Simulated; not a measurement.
# Cu-Re mixtures: scan of ordered alloys across composition in Python

Wanted for Cu-Re mixtures: a scan of ordered alloys across composition.

Program: an electronic-structure code, driven from Python. Level of theory: DFT PBEsol, plane waves, PAW. These are calculated values, not measurements.

## Step 1: The system

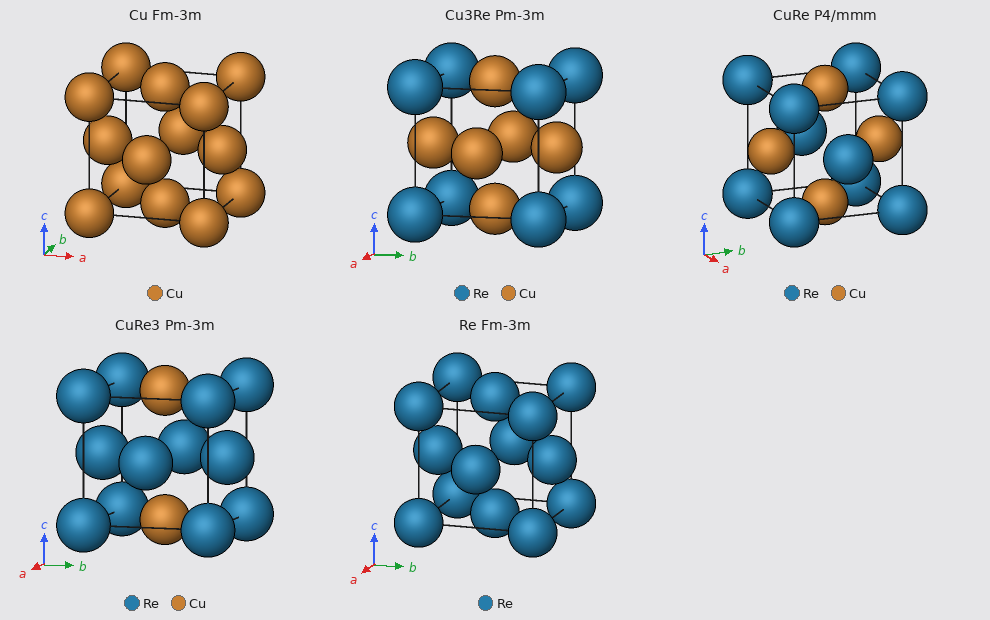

The starting structures, one conventional cell each, each at its own scale.

The script holds or builds the structure itself.

## Step 2: The script

File alloy.py:

```python
"""Ordered Cu-Re cells across composition, after relaxing atoms and volume at fixed cell shape."""

from collections import Counter
import warnings

import dft as az
import numpy as np
import pandas as pd


def fcc(first, a):
    return (
        az.Lattice.fcc(a)
        .space_group(225)
        .atom(first, (0, 0, 0))
        .primitive()
    )

A_FIRST, A_LAST = 3.62, 3.89


def ground_state(name, crystal):
    calc = (
        crystal.calculation()
        .functional(az.Functional.PBESOL)
        .basis(520)
        .kpoints(spacing=0.33)
        .occupations("fermi_dirac", width=0.05)
        .band_table()
    )
    calc = calc.relax(force_tolerance=0.03, fix_cell=["shape"])
    return calc.run(threads=1, pin="off")


def volume_per_atom(outcome):
    return abs(np.linalg.det(outcome.lattice.cell_ang)) / len(outcome.lattice.sites)


def counts(outcome):
    return Counter(site.symbol for site in outcome.lattice.sites)

warnings.simplefilter("ignore")

# ordered cells: the first k mixed sites take the second element
phases = {}
for k in range(4 + 1):
    a = A_FIRST + (A_LAST - A_FIRST) * k / 4
    cell = fcc("Cu", a).conventional().resolved()
    sites = [site.position for site in cell.sites if site.symbol == "Cu"]
    for position in sites[:k]:
        cell = cell.substitution("Re", at=position, replaces="Cu")
    phases[f"Cu{4 - k}Re{k}"] = cell.resolved()

done = {}
for name, crystal in phases.items():
    done[name] = ground_state(name, crystal)
    print(f"{name}: {done[name].report['energy_sigma0_ev']:.4f} eV, {len(done[name].lattice.sites)} atoms")

# mixing quantities against the straight line between the end members, both on this lattice
x = {name: counts(o)["Re"] / (counts(o)["Cu"] + counts(o)["Re"]) for name, o in done.items()}
first, last = min(x, key=x.get), max(x, key=x.get)
energy = {name: o.report["energy_sigma0_ev"] / len(o.lattice.sites) for name, o in done.items()}
volume = {name: volume_per_atom(o) for name, o in done.items()}
rows = []
for name in sorted(done, key=x.get):
    line = lambda table: (1 - x[name]) * table[first] + x[name] * table[last]
    rows.append((name, x[name], 1000 * (energy[name] - line(energy)), volume[name], 100 * (volume[name] / line(volume) - 1)))
print(pd.DataFrame(rows, columns=["cell", "x(Re)", "E_mix (meV/atom)", "V (A^3/atom)", "excess V (%)"]).round(4).to_string(index=False))
```

## Step 3: What the engine is handed

The engine receives this input (first run):

```yaml
crystal:
  lattice:
    - [3.62, 0.0, 0.0]
    - [2.2166107064567093e-16, 3.62, 0.0]
    - [2.2166107064567093e-16, 2.2166107064567093e-16, 3.62]
  atoms:
    - { symbol: Cu, position: [0.0, 0.0, 0.0] }
    - { symbol: Cu, position: [0.0, 0.5, 0.5] }
    - { symbol: Cu, position: [0.5, 0.0, 0.5] }
    - { symbol: Cu, position: [0.5, 0.5, 0.0] }
basis:
  ecutwfc: 520.0
kpoints:
  mp_grid:
    kspacing: 0.33
hamiltonian:
  xc: pbesol
scf:
  occupations:
    method: fermi_dirac
    width: 0.05
relax:
  f_tol: 0.03
  cell:
    fix: [shape]
output:
  eigenvalues: true
```

## Step 4: Launch

On the command line:

```bash
$ python alloy.py
```

The program printed:

```text
Cu4Re0: -26355.0758 eV, 4 atoms
Cu3Re1: -30501.5393 eV, 4 atoms
Cu2Re2: -34650.4903 eV, 4 atoms
Cu1Re3: -38799.4454 eV, 4 atoms
Cu0Re4: -42948.7040 eV, 4 atoms
  cell  x(Re)  E_mix (meV/atom)  V (A^3/atom)  excess V (%)
Cu4Re0   0.00            0.0000       11.3286        0.0000
Cu3Re1   0.25          485.9044       12.2636        0.9277
Cu2Re2   0.50          349.9078       12.9218       -0.3955
Cu1Re3   0.75          212.8826       13.7653       -0.2185
Cu0Re4   1.00            0.0000       14.6177        0.0000
```

It took 69 s on 1 thread of Arm Neoverse V2, shared host; peak memory 0.54 GiB.

## Step 5: What each run gave

The 5 runs, in the order started:

| run | system | space group at the end | energy (eV/atom) | from the elements (meV/atom) | final volume (Å³/atom) | pressure (GPa) | SCF cycles in all | CPU time (s) |
| --- | --- | --- | --- | --- | --- | --- | --- | --- |
| 1 | Cu (4 atoms) | Fm-3m | -6588.7690 | 0.0 | 11.33 | -0.01 | 31 | 14 |
| 2 | Cu3Re (4 atoms) | Pm-3m | -7625.3848 | 485.9 | 12.26 | 0.00 | 27 | 12 |
| 3 | CuRe (4 atoms) | P4/mmm | -8662.6226 | 349.9 | 12.92 | -0.01 | 33 | 27 |
| 4 | CuRe3 (4 atoms) | Pm-3m | -9699.8614 | 212.9 | 13.77 | 0.00 | 35 | 8.1 |
| 5 | Re (4 atoms) | Fm-3m | -10737.1760 | 0.0 | 14.62 | 0.00 | 32 | 6.5 |

Energies are extrapolated to zero smearing width, as in the script. Totals carry meaning only in balanced differences at one level of theory.

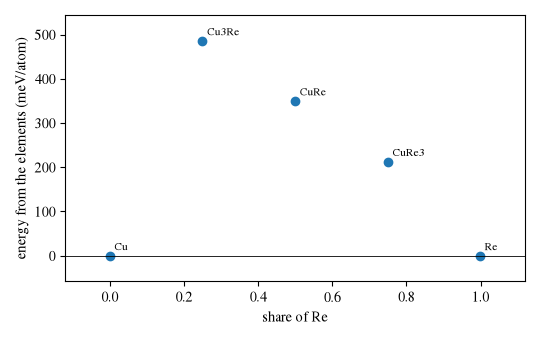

Energy from the elements against composition.

## Step 6: How the relaxation of run 2 went

The steps of the relaxation:

| step | energy from step 1 (eV/cell) | largest force component (eV/Å) | pressure (GPa) | volume (Å³) |
| --- | --- | --- | --- | --- |
| 1 | 0.0000 | 0.0000 | -4.60 | 50.14 |
| 2 | -0.0161 | 0.0000 | -0.18 | 49.09 |
| 3 | -0.0161 | 0.0000 | 0.01 | 49.05 |
| 4 | -0.0159 | 0.0000 | 0.00 | 49.05 |

Step 1 is the start. Step 4 repeats the geometry before it on a plane-wave basis chosen anew for that cell, so its energy need not be comparable with the rows above.

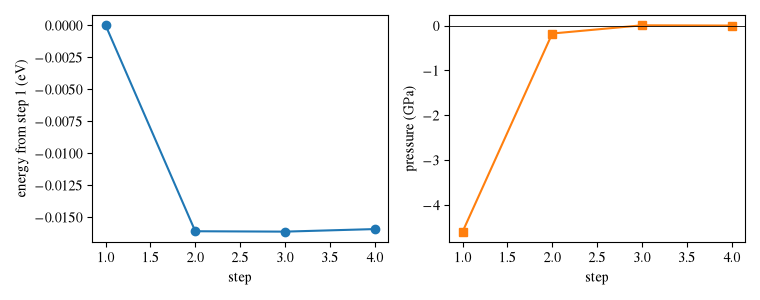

Energy and pressure along the relaxation.

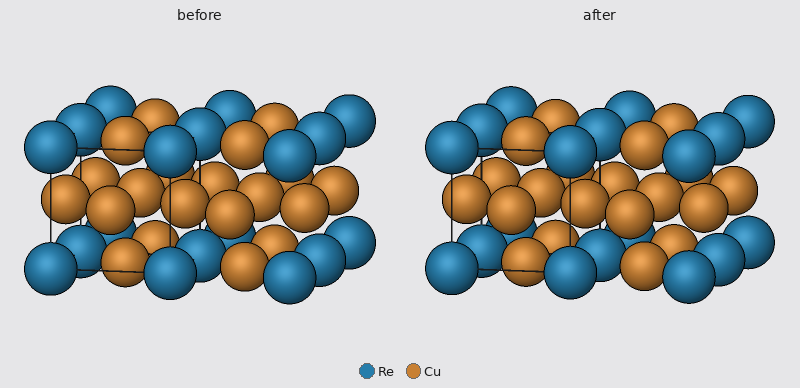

The structure before (left) and after (right) the relaxation, drawn at the same scale. The change is too small to see at this scale.

|  | before | after | change |
| --- | --- | --- | --- |
| a (Å) | 3.688 | 3.661 | -0.7 % |
| b (Å) | 3.688 | 3.661 | -0.7 % |
| c (Å) | 3.688 | 3.661 | -0.7 % |
| volume (Å³/atom) | 12.54 | 12.26 | -2.2 % |
| shortest distance (Å) | 2.607 | 2.588 | -0.7 % |
| space group (0.01 Å) | Pm-3m | Pm-3m | same |

Forces and stress were held to the start's 48 operations: a distortion of lower symmetry was not tested.

## Step 7: How the relaxation of run 5 went

The steps of the relaxation:

```
step  energy from step 1 (eV/cell)  largest force component (eV/Å)  pressure (GPa)  volume (Å³)
   1                        0.0000                          0.0000           -2.59        58.86
   2                        0.0202                          0.0000            7.37        57.43
   3                       -0.0032                          0.0000           -0.08        58.48
   4                       -0.0033                          0.0000            0.00        58.47
   5                       -0.0032                          0.0000            0.00        58.47
```

Step 1 is the start. Step 5 repeats the geometry before it on a plane-wave basis chosen anew for that cell, so its energy need not be comparable with the rows above. Step 2 was tried and not accepted.

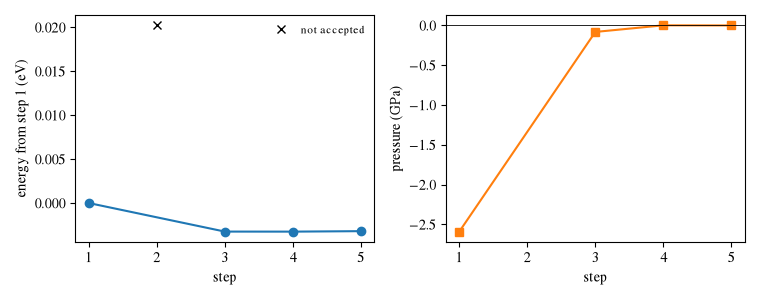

Energy and pressure along the relaxation.

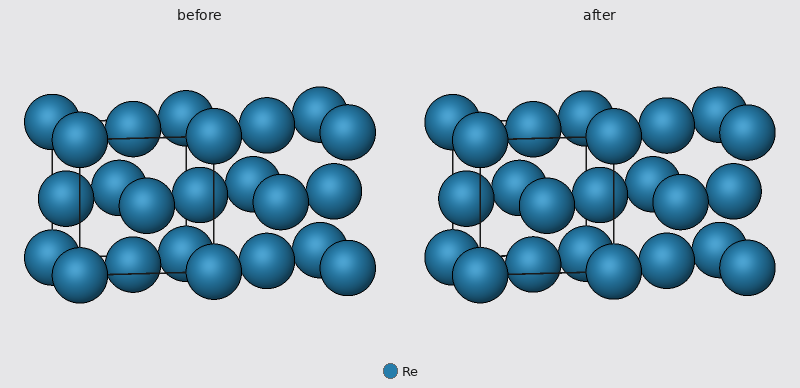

Before and after, at one scale. The change is too small to see at this scale.

|  | before | after | change |
| --- | --- | --- | --- |
| a (Å) | 3.890 | 3.881 | -0.2 % |
| b (Å) | 3.890 | 3.881 | -0.2 % |
| c (Å) | 3.890 | 3.881 | -0.2 % |
| volume (Å³/atom) | 14.72 | 14.62 | -0.7 % |
| shortest distance (Å) | 2.751 | 2.745 | -0.2 % |
| space group (0.01 Å) | Fm-3m | Fm-3m | same |

The run keeps the 192 symmetry operations of the start, so it could not have lowered the symmetry.

## Step 8: What came out

| quantity | value |
| --- | --- |
| runs compared | 5 |
| energy of Cu3Re (run 2) from the elements | 486 meV/atom |
| energy of CuRe (run 3) from the elements | 350 meV/atom |
| energy of CuRe3 (run 4) from the elements | 213 meV/atom |

Mixing energies: +486 meV an atom at x(Re) = 0.25 (volume +0.9 % off the straight line), +350 meV an atom at x(Re) = 0.50 (volume -0.4 % off the straight line) and +213 meV an atom at x(Re) = 0.75 (volume -0.2 % off the straight line). All are positive, so the end members on this lattice are favoured over these cells. In run 2, the volume shrank by 2.2 % over 2 moves, and the space group stayed Pm-3m. In run 5, the volume shrank by 0.7 % over 2 moves, and the space group stayed Fm-3m. Reading the output:
- Spin is left out of this run.
- For the metals among these cells the mesh is coarse, so their volumes and pressures are rough.
- Atoms and volume are relaxed with the cell's shape held, which in cells of lower than cubic symmetry can hide stresses and shift volumes.
- Spin-orbit coupling, which matters for elements this heavy, is left out.
- These are small ordered cells, with both end members on the same lattice, which need not be their own; they aren't random solutions. Differences under about 40 meV an atom lie within the error of mesh and functional.
- The cells are prototypes set up for this calculation and needn't exist.
